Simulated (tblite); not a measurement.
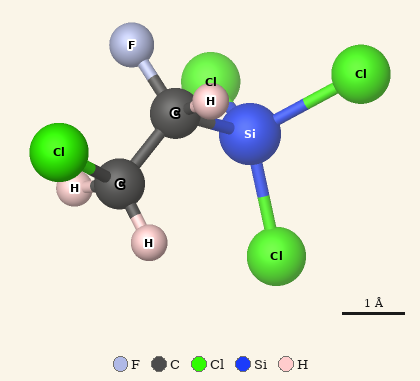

**Figure 1.** The input geometry (ball-and-stick view, seen at a tilt).

**Geometry relaxation, with input and output: C$_{2}$H$_{3}$Cl$_{4}$FSi**

The run: geometry relaxation of C$_{2}$H$_{3}$Cl$_{4}$FSi. Method and program: GFN2-xTB geometry optimisation, gas phase (tblite 0.8.0).

It belongs to a series of runs on one base structure; here: H on C replaced by F.

### Output
```
step      E/eV     max force
  0    -831.89992    3.296
  1    -832.10581    1.670
  2    -832.21800    0.515
  3    -832.23750    0.325
  4    -832.24552    0.234
  5    -832.25108    0.170
  6    -832.25371    0.186
  7    -832.25695    0.186
  8    -832.25968    0.143
  9    -832.26174    0.110
 10    -832.26300    0.101
 11    -832.26395    0.094
 12    -832.26486    0.097
 13    -832.26582    0.097
 14    -832.26680    0.098
 15    -832.26782    0.112
 16    -832.26892    0.098
 17    -832.27001    0.109
 18    -832.27087    0.080
 19    -832.27148    0.073
 20    -832.27194    0.062
 21    -832.27235    0.063
 22    -832.27279    0.064
 23    -832.27326    0.056
 24    -832.27366    0.067
 25    -832.27393    0.045
 26    -832.27408    0.036
 27    -832.27423    0.041
 28    -832.27440    0.051
 29    -832.27456    0.048
 30    -832.27465    0.025
 31    -832.27471    0.021
 32    -832.27480    0.033
 33    -832.27493    0.057
 34    -832.27510    0.063
 35    -832.27527    0.043
 36    -832.27543    0.047
 37    -832.27566    0.066
 38    -832.27602    0.083
 39    -832.27654    0.103
 40    -832.27703    0.078
 41    -832.27741    0.049
 42    -832.27777    0.068
 43    -832.27829    0.095
 44    -832.27920    0.137
 45    -832.28054    0.140
 46    -832.28207    0.103
 47    -832.28349    0.118
 48    -832.28475    0.118
 49    -832.28448    0.193
 50    -832.28669    0.137
 51    -832.28766    0.099
 52    -832.28952    0.087
 53    -832.29095    0.136
 54    -832.29234    0.121
 55    -832.29341    0.091
 56    -832.29412    0.059
 57    -832.29489    0.070
 58    -832.29535    0.081
 59    -832.29600    0.076
 60    -832.29665    0.056
 61    -832.29731    0.047
 62    -832.29773    0.033
 63    -832.29792    0.028
 64    -832.29802    0.028
 65    -832.29811    0.028
 66    -832.29826    0.029
 67    -832.29859    0.038
 68    -832.29888    0.038
 69    -832.29913    0.043
 70    -832.29938    0.046
 71    -832.29972    0.050
 72    -832.30018    0.059
 73    -832.30066    0.055
 74    -832.30100    0.038
 75    -832.30120    0.041
 76    -832.30137    0.038
 77    -832.30156    0.046
 78    -832.30178    0.045
 79    -832.30203    0.046
 80    -832.30230    0.041
 81    -832.30264    0.051
 82    -832.30299    0.044
 83    -832.30331    0.030
 84    -832.30350    0.021
 85    -832.30358    0.021
 86    -832.30364    0.024
 87    -832.30372    0.029
 88    -832.30385    0.031
 89    -832.30401    0.029
 90    -832.30416    0.023
 91    -832.30424    0.022
 92    -832.30426    0.016
 93    -832.30428    0.009
```

### Trajectory as extended XYZ (Å, eV, eV/Å), 19 of the 94 frames kept, from step=0 to step=93
```
11
Properties=species:S:1:pos:R:3:forces:R:3 step=0 energy=-831.89992
F    -0.3294   -0.4223   -1.7382   -0.2510   0.0250  -0.1850
C    -0.2293    0.2490   -0.5502   -0.5940   1.0750   0.2570
C    -1.3806   -0.0881    0.3580   -0.7420  -1.4790  -0.4750
Cl   -2.8668    0.4407   -0.5108   -0.1220   0.0990   0.3990
Si    1.4351   -0.0841    0.1830    3.1820  -0.5690   0.6440
Cl    1.4882   -0.0987    2.2535   -0.1470   0.0190  -0.8350
Cl    2.2051   -1.8791   -0.5530   -0.4530   0.8480   0.4370
Cl    2.7696    1.4234   -0.4782   -0.7660  -0.7580   0.3860
H    -0.2851    1.3308   -0.7456   -0.1230  -0.0680  -0.4640
H    -1.3399    0.3376    1.3661    0.0200   0.0050  -0.4600
H    -1.4613   -1.2065    0.3894   -0.0050   0.8020   0.2970
11
Properties=species:S:1:pos:R:3:forces:R:3 step=5 energy=-832.25108
F    -0.3349   -0.4006   -1.7286    0.1390   0.0100  -0.0780
C    -0.2107    0.2726   -0.5247   -0.1130   0.0640  -0.0440
C    -1.3996   -0.1198    0.3305    0.0110  -0.1130   0.0080
Cl   -2.8952    0.4473   -0.4743   -0.0500  -0.0120   0.1620
Si    1.5583   -0.0980    0.1952   -0.0670  -0.0230  -0.0390
Cl    1.4791   -0.0990    2.2095   -0.0280  -0.0100   0.0040
Cl    2.1868   -1.8508   -0.5282    0.0230  -0.1050   0.0420
Cl    2.7362    1.3885   -0.4551    0.1120   0.1040   0.0000
H    -0.2984    1.3366   -0.7819    0.0200  -0.0100  -0.0180
H    -1.3465    0.3316    1.3192   -0.0310   0.0370  -0.0370
H    -1.4695   -1.2059    0.4124   -0.0160   0.0580   0.0010
11
Properties=species:S:1:pos:R:3:forces:R:3 step=10 energy=-832.26300
F    -0.3020   -0.3910   -1.7464   -0.0350   0.0080  -0.0270
C    -0.2169    0.2776   -0.5353    0.0650  -0.0260  -0.0380
C    -1.4016   -0.1274    0.3244    0.0280   0.0500  -0.0120
Cl   -2.9211    0.4437   -0.4255   -0.0670  -0.0140  -0.0010
Si    1.5605   -0.0977    0.1834   -0.0270   0.0400   0.0010
Cl    1.4692   -0.1019    2.2003   -0.0210   0.0010  -0.0170
Cl    2.1881   -1.8698   -0.5095   -0.0150   0.0330   0.0440
Cl    2.7542    1.3998   -0.4466   -0.0140  -0.0630   0.0310
H    -0.3009    1.3413   -0.7929   -0.0330  -0.0120   0.0130
H    -1.3501    0.3382    1.3057    0.0930  -0.0230   0.0330
H    -1.4741   -1.2102    0.4165    0.0280   0.0050  -0.0270
11
Properties=species:S:1:pos:R:3:forces:R:3 step=16 energy=-832.26892
F    -0.3033   -0.3813   -1.7679   -0.0340  -0.0090  -0.0170
C    -0.2187    0.2805   -0.5547   -0.0290   0.0240  -0.0280
C    -1.3921   -0.1240    0.3164   -0.0510  -0.0140   0.0160
Cl   -2.9443    0.4327   -0.3889    0.0850   0.0100   0.0330
Si    1.5470   -0.0901    0.1809    0.0590  -0.0140   0.0110
Cl    1.4486   -0.1005    2.1954   -0.0450   0.0240   0.0370
Cl    2.1820   -1.8702   -0.4793   -0.0150  -0.0170  -0.0050
Cl    2.7674    1.3874   -0.4319   -0.0030  -0.0040  -0.0020
H    -0.3131    1.3429   -0.8012    0.0050   0.0830  -0.0490
H    -1.3065    0.3300    1.3011    0.0030   0.0110   0.0140
H    -1.4618   -1.2048    0.4041    0.0240  -0.0950  -0.0090
11
Properties=species:S:1:pos:R:3:forces:R:3 step=21 energy=-832.27235
F    -0.3164   -0.3738   -1.7814    0.0140   0.0120   0.0100
C    -0.2224    0.2900   -0.5699    0.0020  -0.0080   0.0220
C    -1.3837   -0.1302    0.3153    0.0360  -0.0010  -0.0040
Cl   -2.9419    0.4313   -0.3601    0.0140   0.0110   0.0110
Si    1.5429   -0.0876    0.1820   -0.0230  -0.0090  -0.0120
Cl    1.4213   -0.0912    2.2000   -0.0320   0.0260  -0.0320
Cl    2.1734   -1.8759   -0.4623   -0.0220  -0.0030  -0.0020
Cl    2.7761    1.3792   -0.4237    0.0110   0.0130  -0.0050
H    -0.3204    1.3556   -0.8188    0.0010  -0.0510   0.0110
H    -1.2786    0.3219    1.3000   -0.0320  -0.0440   0.0060
H    -1.4449   -1.2165    0.3929    0.0310   0.0540  -0.0070
11
Properties=species:S:1:pos:R:3:forces:R:3 step=26 energy=-832.27408
F    -0.3189   -0.3691   -1.7871    0.0110  -0.0150   0.0180
C    -0.2203    0.2922   -0.5743    0.0050   0.0070   0.0050
C    -1.3741   -0.1317    0.3158   -0.0120  -0.0060   0.0040
Cl   -2.9357    0.4355   -0.3421   -0.0200   0.0020  -0.0140
Si    1.5401   -0.0865    0.1779    0.0100   0.0140  -0.0100
Cl    1.3945   -0.0762    2.1934   -0.0080   0.0180  -0.0060
Cl    2.1605   -1.8813   -0.4549   -0.0090  -0.0080  -0.0040
Cl    2.7822    1.3766   -0.4206    0.0070  -0.0040  -0.0070
H    -0.3232    1.3546   -0.8248    0.0110   0.0260   0.0180
H    -1.2735    0.3056    1.3067    0.0240  -0.0050   0.0080
H    -1.4262   -1.2170    0.3840   -0.0200  -0.0270  -0.0120
11
Properties=species:S:1:pos:R:3:forces:R:3 step=31 energy=-832.27471
F    -0.3162   -0.3706   -1.7831    0.0000   0.0150  -0.0120
C    -0.2195    0.2944   -0.5722    0.0000  -0.0070   0.0000
C    -1.3733   -0.1344    0.3164   -0.0050   0.0000  -0.0050
Cl   -2.9362    0.4370   -0.3397    0.0160  -0.0050   0.0130
Si    1.5417   -0.0840    0.1746    0.0050  -0.0010   0.0120
Cl    1.3837   -0.0645    2.1888    0.0120   0.0120   0.0110
Cl    2.1525   -1.8842   -0.4539   -0.0040   0.0080   0.0040
Cl    2.7875    1.3754   -0.4230    0.0100  -0.0080  -0.0110
H    -0.3211    1.3582   -0.8206   -0.0090  -0.0090   0.0040
H    -1.2675    0.2962    1.3101   -0.0100  -0.0080  -0.0040
H    -1.4261   -1.2209    0.3766   -0.0150   0.0030  -0.0110
11
Properties=species:S:1:pos:R:3:forces:R:3 step=36 energy=-832.27543
F    -0.3115   -0.3619   -1.7872    0.0070   0.0080   0.0020
C    -0.2176    0.2944   -0.5714   -0.0140   0.0090   0.0030
C    -1.3715   -0.1413    0.3142   -0.0100  -0.0120  -0.0040
Cl   -2.9344    0.4386   -0.3284   -0.0250   0.0360  -0.0180
Si    1.5446   -0.0786    0.1776   -0.0200   0.0030  -0.0070
Cl    1.3785   -0.0405    2.1911    0.0270   0.0080   0.0000
Cl    2.1399   -1.8846   -0.4474    0.0090  -0.0070   0.0160
Cl    2.8015    1.3667   -0.4329   -0.0080  -0.0160  -0.0010
H    -0.3251    1.3587   -0.8130    0.0000   0.0090   0.0010
H    -1.2632    0.2786    1.3122   -0.0020  -0.0220  -0.0010
H    -1.4357   -1.2274    0.3592    0.0350  -0.0160   0.0090
11
Properties=species:S:1:pos:R:3:forces:R:3 step=41 energy=-832.27741
F    -0.2961   -0.3323   -1.7965   -0.0110  -0.0070   0.0120
C    -0.2214    0.2986   -0.5659    0.0100   0.0250  -0.0050
C    -1.3770   -0.1647    0.3043    0.0280   0.0120  -0.0020
Cl   -2.9356    0.4630   -0.3102    0.0210  -0.0330   0.0100
Si    1.5417   -0.0652    0.1841    0.0010  -0.0280  -0.0030
Cl    1.3878    0.0309    2.1976    0.0210  -0.0060  -0.0250
Cl    2.1120   -1.8878   -0.4191    0.0050  -0.0250   0.0420
Cl    2.8324    1.3323   -0.4636   -0.0300   0.0110  -0.0070
H    -0.3373    1.3656   -0.7889   -0.0100   0.0310   0.0130
H    -1.2592    0.2150    1.3172   -0.0210  -0.0020   0.0040
H    -1.4421   -1.2527    0.3150   -0.0140   0.0220  -0.0400
11
Properties=species:S:1:pos:R:3:forces:R:3 step=46 energy=-832.28207
F    -0.2734   -0.2648   -1.8094   -0.0230   0.0890  -0.0030
C    -0.2223    0.3280   -0.5576   -0.0250  -0.0530   0.0450
C    -1.3717   -0.2051    0.2808   -0.0800   0.0020   0.0370
Cl   -2.9308    0.4898   -0.2570   -0.0060  -0.0170  -0.0080
Si    1.5366   -0.0526    0.1899    0.0680   0.0560  -0.0100
Cl    1.4214    0.1793    2.1918   -0.0180  -0.0260   0.0320
Cl    2.0547   -1.9208   -0.3116   -0.0240  -0.0280   0.0360
Cl    2.8728    1.2633   -0.5328   -0.0340   0.0180  -0.0450
H    -0.3713    1.4026   -0.7315    0.0690  -0.0740  -0.0180
H    -1.2552    0.0709    1.3279    0.0320   0.0010  -0.0410
H    -1.4553   -1.2879    0.1834    0.0410   0.0340  -0.0250
11
Properties=species:S:1:pos:R:3:forces:R:3 step=52 energy=-832.28952
F    -0.2574   -0.1592   -1.8248    0.0070   0.0100  -0.0260
C    -0.2239    0.3510   -0.5368    0.0270  -0.0120  -0.0100
C    -1.3722   -0.2538    0.2524   -0.0720   0.0150  -0.0190
Cl   -2.9317    0.5122   -0.1935    0.0670  -0.0430   0.0350
Si    1.5411   -0.0312    0.2018    0.0210   0.0410  -0.0120
Cl    1.4602    0.3440    2.1849   -0.0220  -0.0220   0.0060
Cl    1.9758   -1.9556   -0.1605   -0.0180   0.0170   0.0260
Cl    2.9065    1.1850   -0.6349   -0.0740  -0.0320  -0.0250
H    -0.3883    1.4282   -0.6574    0.0570   0.0230   0.0500
H    -1.2405   -0.1038    1.3236   -0.0060   0.0020  -0.0680
H    -1.4642   -1.3142    0.0190    0.0130   0.0010   0.0440
11
Properties=species:S:1:pos:R:3:forces:R:3 step=57 energy=-832.29489
F    -0.2497   -0.0843   -1.8380    0.0400   0.0270   0.0010
C    -0.2206    0.3648   -0.5272   -0.0140   0.0150   0.0090
C    -1.3745   -0.2793    0.2256    0.0570  -0.0360   0.0190
Cl   -2.9304    0.5132   -0.1575    0.0090  -0.0100  -0.0150
Si    1.5422   -0.0215    0.2092   -0.0280  -0.0310   0.0350
Cl    1.4923    0.4181    2.1820   -0.0260   0.0100  -0.0350
Cl    1.9296   -1.9732   -0.0463    0.0050   0.0030  -0.0150
Cl    2.8910    1.1402   -0.7157   -0.0220  -0.0250  -0.0160
H    -0.3730    1.4492   -0.5940   -0.0300  -0.0060   0.0230
H    -1.2379   -0.1978    1.3031    0.0130   0.0160  -0.0330
H    -1.4636   -1.3266   -0.0672   -0.0050   0.0390   0.0270
11
Properties=species:S:1:pos:R:3:forces:R:3 step=62 energy=-832.29773
F    -0.2280   -0.0224   -1.8476   -0.0100   0.0220   0.0230
C    -0.2175    0.3785   -0.5208    0.0010  -0.0080   0.0000
C    -1.3627   -0.3016    0.2096   -0.0170   0.0120  -0.0010
Cl   -2.9200    0.5094   -0.1271   -0.0170  -0.0120  -0.0030
Si    1.5358   -0.0195    0.2190    0.0140  -0.0120  -0.0220
Cl    1.4819    0.4909    2.1712    0.0040   0.0060   0.0020
Cl    1.8922   -1.9841    0.0178    0.0050   0.0090   0.0010
Cl    2.8847    1.0884   -0.7677    0.0110  -0.0190   0.0060
H    -0.3855    1.4623   -0.5465   -0.0070  -0.0070   0.0050
H    -1.2137   -0.2648    1.2871   -0.0100   0.0250   0.0030
H    -1.4618   -1.3345   -0.1209    0.0250  -0.0140  -0.0140
11
Properties=species:S:1:pos:R:3:forces:R:3 step=67 energy=-832.29859
F    -0.2229    0.0109   -1.8440   -0.0160   0.0010  -0.0350
C    -0.2186    0.3839   -0.5107   -0.0010   0.0140   0.0130
C    -1.3670   -0.3093    0.2002   -0.0060  -0.0220   0.0130
Cl   -2.9255    0.5047   -0.1282    0.0010  -0.0260  -0.0160
Si    1.5366   -0.0218    0.2208   -0.0030   0.0190   0.0250
Cl    1.5069    0.5192    2.1667   -0.0060   0.0000  -0.0140
Cl    1.8854   -1.9885    0.0502   -0.0020  -0.0290  -0.0070
Cl    2.8820    1.0596   -0.7959    0.0310   0.0000  -0.0080
H    -0.3898    1.4667   -0.5148    0.0060   0.0270   0.0040
H    -1.2235   -0.2849    1.2787   -0.0070  -0.0050   0.0100
H    -1.4581   -1.3379   -0.1492    0.0030   0.0200   0.0160
11
Properties=species:S:1:pos:R:3:forces:R:3 step=72 energy=-832.30018
F    -0.2359    0.0555   -1.8440    0.0120   0.0400   0.0320
C    -0.2208    0.3986   -0.5009   -0.0020   0.0060  -0.0240
C    -1.3637   -0.3185    0.1971    0.0310   0.0420  -0.0090
Cl   -2.9313    0.4738   -0.1362   -0.0100  -0.0140  -0.0160
Si    1.5373   -0.0208    0.2211   -0.0030  -0.0230  -0.0540
Cl    1.5025    0.5600    2.1527    0.0150  -0.0040   0.0150
Cl    1.8690   -1.9971    0.0736   -0.0270   0.0340   0.0150
Cl    2.9042    1.0116   -0.8210   -0.0060  -0.0030   0.0160
H    -0.3943    1.4821   -0.4752    0.0070  -0.0170  -0.0180
H    -1.2286   -0.3016    1.2766   -0.0010  -0.0230   0.0090
H    -1.4330   -1.3410   -0.1697   -0.0160  -0.0370   0.0350
11
Properties=species:S:1:pos:R:3:forces:R:3 step=78 energy=-832.30178
F    -0.2396    0.1277   -1.8443   -0.0050  -0.0140  -0.0150
C    -0.2232    0.4162   -0.4906    0.0050  -0.0060   0.0030
C    -1.3600   -0.3277    0.1883   -0.0150  -0.0060   0.0000
Cl   -2.9414    0.4333   -0.1580    0.0080   0.0010  -0.0110
Si    1.5346   -0.0231    0.2150    0.0160   0.0110   0.0230
Cl    1.5240    0.5918    2.1390    0.0140  -0.0010  -0.0060
Cl    1.8433   -2.0029    0.1170   -0.0320  -0.0310  -0.0030
Cl    2.9114    0.9594   -0.8572    0.0100   0.0230  -0.0020
H    -0.3935    1.4977   -0.4264   -0.0310   0.0120   0.0110
H    -1.2377   -0.3174    1.2701    0.0100   0.0050  -0.0080
H    -1.4125   -1.3523   -0.1789    0.0210   0.0060   0.0080
11
Properties=species:S:1:pos:R:3:forces:R:3 step=83 energy=-832.30331
F    -0.2515    0.1295   -1.8432    0.0100  -0.0050   0.0270
C    -0.2247    0.4193   -0.4889   -0.0030   0.0190  -0.0140
C    -1.3583   -0.3230    0.1984    0.0200   0.0010  -0.0130
Cl   -2.9395    0.4050   -0.2081   -0.0220  -0.0110   0.0050
Si    1.5369   -0.0247    0.2064    0.0080  -0.0160  -0.0030
Cl    1.5386    0.5638    2.1366    0.0040   0.0080   0.0290
Cl    1.8217   -2.0093    0.0854   -0.0170   0.0100  -0.0110
Cl    2.9242    0.9722   -0.8410   -0.0180  -0.0050  -0.0060
H    -0.4020    1.5010   -0.4227    0.0050  -0.0250  -0.0040
H    -1.2519   -0.2690    1.2806    0.0020   0.0040  -0.0100
H    -1.3881   -1.3620   -0.1295    0.0110   0.0200  -0.0010
11
Properties=species:S:1:pos:R:3:forces:R:3 step=88 energy=-832.30385
F    -0.2480    0.1609   -1.8393    0.0120  -0.0090  -0.0100
C    -0.2240    0.4282   -0.4818    0.0060  -0.0090   0.0170
C    -1.3551   -0.3273    0.1923   -0.0080   0.0180   0.0040
Cl   -2.9435    0.3847   -0.2204    0.0050  -0.0110   0.0100
Si    1.5368   -0.0267    0.2099   -0.0160   0.0040   0.0080
Cl    1.5561    0.5811    2.1359    0.0080  -0.0030  -0.0040
Cl    1.7980   -2.0152    0.1054   -0.0090   0.0060  -0.0070
Cl    2.9150    0.9495   -0.8662    0.0060  -0.0020  -0.0010
H    -0.4035    1.5063   -0.3955    0.0020   0.0290  -0.0120
H    -1.2541   -0.2750    1.2750   -0.0110  -0.0100  -0.0050
H    -1.3725   -1.3637   -0.1412    0.0050  -0.0140   0.0000
11
Properties=species:S:1:pos:R:3:forces:R:3 step=93 energy=-832.30428
F    -0.2432    0.1451   -1.8378    0.0000  -0.0020   0.0050
C    -0.2242    0.4300   -0.4828   -0.0030   0.0030  -0.0020
C    -1.3549   -0.3210    0.1974    0.0020  -0.0070   0.0020
Cl   -2.9469    0.3724   -0.2295    0.0020  -0.0010   0.0000
Si    1.5344   -0.0258    0.2118    0.0040   0.0030  -0.0030
Cl    1.5605    0.5637    2.1425    0.0000  -0.0060   0.0000
Cl    1.7891   -2.0136    0.0789   -0.0040   0.0080   0.0030
Cl    2.9159    0.9594   -0.8532    0.0010  -0.0030  -0.0010
H    -0.4028    1.5101   -0.4128   -0.0030  -0.0040  -0.0010
H    -1.2594   -0.2544    1.2798   -0.0010   0.0000  -0.0020
H    -1.3631   -1.3632   -0.1202    0.0010   0.0080  -0.0020
```

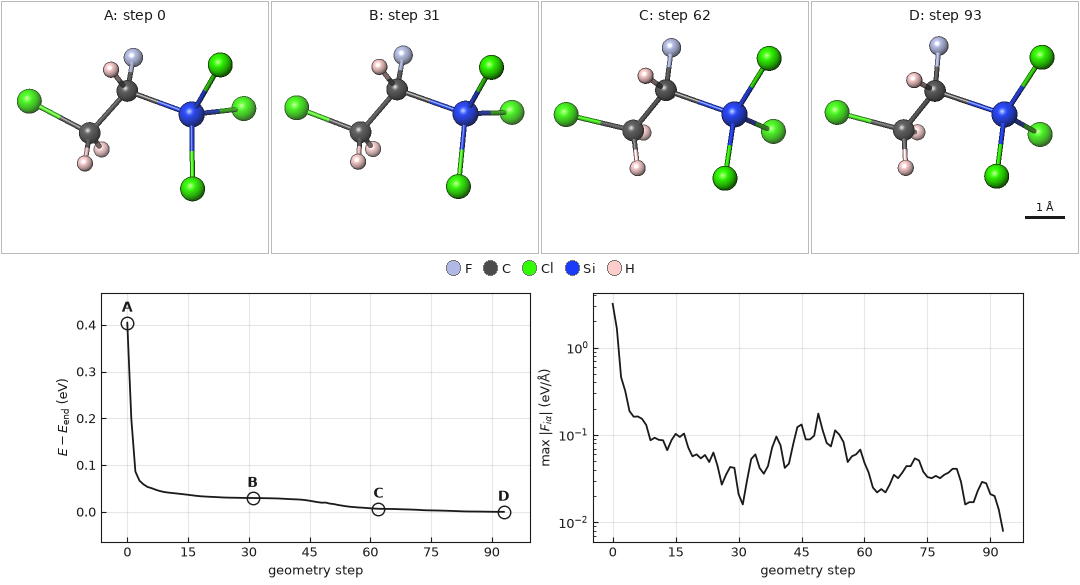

**Figure 2.** Frames of the relaxation (ball-and-stick view, seen at a tilt) above the curves, on which the letters mark them (steps are counted from 0).

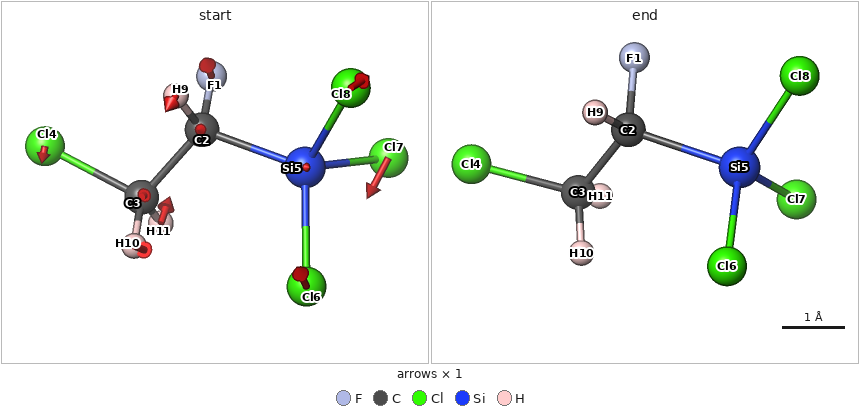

**Figure 3.** Before (left) and after (right) the relaxation, at one scale (ball-and-stick view, seen at a tilt). The red arrows give the displacements, at true length. The largest move after the best rigid fit is that of Cl7, 0.76 Å. By element the largest moves are Cl 0.76 Å, H 0.61 Å, F 0.60 Å, C 0.28 Å, Si 0.12 Å. Distances before and after: Si5–Cl8 2.119 → 2.003 Å, C2–Si5 1.849 → 1.945 Å, Si5–Cl7 2.087 → 2.008 Å, Si5–Cl6 2.071 → 2.019 Å. Among the angles that change: C2–Si5–Cl6 114.9° → 106.5°, Cl7–Si5–Cl8 105.6° → 111.4°, C2–C3–H10 116.1° → 110.5°. The energy falls by 0.404 eV in 93 geometry steps. Largest force component: 3.2 eV/Å at the start, 0.008 eV/Å at the end. (Atoms are counted from 1 in the order of the input.)

This output came from the following input.

### The input
```
{"job": {"kind": "relax", "xc": "GFN2-xTB", "basis": "xTB"}, "charge": 0, "multiplicity": 1}
F     -0.329400    -0.422300    -1.738200
C     -0.229300     0.249000    -0.550200
C     -1.380600    -0.088100     0.358000
Cl    -2.866800     0.440700    -0.510800
Si     1.435100    -0.084100     0.183000
Cl     1.488200    -0.098700     2.253500
Cl     2.205100    -1.879100    -0.553000
Cl     2.769600     1.423400    -0.478200
H     -0.285100     1.330800    -0.745600
H     -1.339900     0.337600     1.366100
H     -1.461300    -1.206500     0.389400
```

The first line tells a small driver script what to run in tblite; the rest is the geometry in Å.

Command:
```bash
OMP_NUM_THREADS=1 python <driver script> task.json out
```

### Results in brief

| quantity | value |
| --- | --- |
| outcome | converged |
| total energy | −832.3043 eV |
| hardware | 1 CPU thread, shared host |
| wall time | 0.94 s |
| peak memory | 0.18 GiB |

Hardware: one thread of Arm Neoverse V1. The machine was shared with other jobs.
